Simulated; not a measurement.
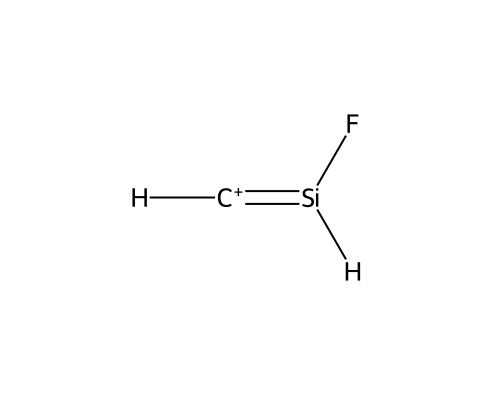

State: charge +1, singlet. The computed structure is the end point of a PBE0-D4/def2-TZVP optimisation. No frequency run is at hand to confirm it as a minimum. Properties computed with RKS PBE0-D4/def2-TZVPP.

Predict the main results.

The species is CH2FSi(+) (`[H]/[C+]=[SiH]/F`).
- HOMO energy (Kohn–Sham orbital): −14.31 eV
- LUMO energy (Kohn–Sham orbital): −11.59 eV
- HOMO–LUMO gap: 2.72 eV

Timing: the PBE0-D4/def2-TZVPP run behind this (5 atoms in its input) needed 1.4 s on 2 threads of Arm Neoverse V2. The host was shared, so the time is rough. The program was a development build.
